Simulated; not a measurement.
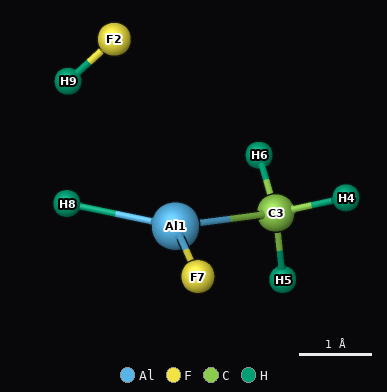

CH5AlF2, before the relaxation. A ball-and-stick model, seen from a free direction.

The run was meant to prepare an end point of a later path (reaction) calculation, from a guessed geometry; whether the relaxed structure still is that end point isn't judged here.

All numbers below come from RKS revPBE-D4/6-31G* in the program.

The input:
```yaml
crystal:
  periodic: [false, false, false]
  atoms:
    - { symbol: Al, position_ang: [0.024679, 0.550133, -0.401552] }
    - { symbol: F, position_ang: [0.064069, 0.193247, 2.452383] }
    - { symbol: C, position_ang: [1.760624, 0.001299, -1.129525] }
    - { symbol: H, position_ang: [1.838153, -1.094684, -1.241706] }
    - { symbol: H, position_ang: [1.91501, 0.44651, -2.130471] }
    - { symbol: H, position_ang: [2.589781, 0.340872, -0.484476] }
    - { symbol: F, position_ang: [-1.386548, -0.268491, -0.807127] }
    - { symbol: H, position_ang: [-0.209124, 1.862207, 0.444401] }
    - { symbol: H, position_ang: [-0.127644, 1.051807, 2.118473] }
basis:
  gaussian: { orbitals: "6-31G*" }
hamiltonian:
  xc: revpbe
  dispersion: d4
relax:
  f_tol: 0.03
  max_steps: 50
output:
  orbitals: {}
```

Run as
```bash
dft run input.yaml --threads 1 --pin off --max-ram 2048MiB --backend cpu --events-out ev --progress --plain --runs-dir out
```

What does the optimiser find from here?

Answer. H9 moves most after the best rigid fit: 1.18 Å. By element the largest moves are H 1.18 Å, F 1.15 Å, Al 0.95 Å, C 0.21 Å. Among the contacts that change: F2–H9 0.941 → 2.648 Å, Al1–F2 2.876 → 1.676 Å, Al1–H8 1.579 → 2.695 Å, H8–H9 1.862 → 0.750 Å. New bonds form, among them: Al1–F2 (2.88 → 1.68 Å), H8–H9 (1.86 → 0.75 Å). Bonds break, among them: Al1–H8 (1.58 → 2.70 Å), F2–H9 (0.94 → 2.65 Å). Among other motions, groups turn about Al1–C3 by about 60°. After 27 accepted moves (30 points after the start) the energy has fallen by 178.9 kJ/mol. The largest force component goes from 0.62 to 0.022 eV/Å. The line search rejected the trial steps at points 22, 25, 29 of the run, counted from 0. The forces were under the threshold at step 24 (counted from 0), but the run went on from there. The run took 36 s on 1 thread of Intel(R) Xeon(R) 6975P-C (Granite Rapids), on a shared host, peak memory 0.17 GiB.

Final geometry:

```xyz
9

Al    0.0259   -0.2805    0.0558
F     0.0130   -0.6684    1.6864
C     1.6892   -0.0448   -0.9401
H     2.1159   -1.0223   -1.2317
H     1.5281    0.5376   -1.8642
H     2.4463    0.4751   -0.3264
F    -1.4739   -0.2037   -0.6841
H     0.0636    2.3276    0.7348
H     0.0610    1.9623    1.3898
```

The end point in the same view:

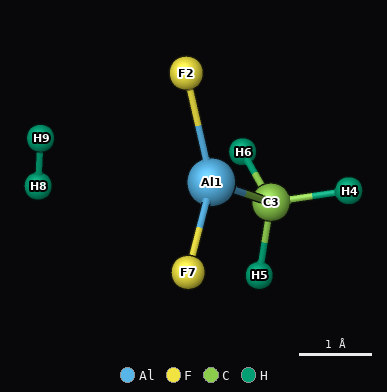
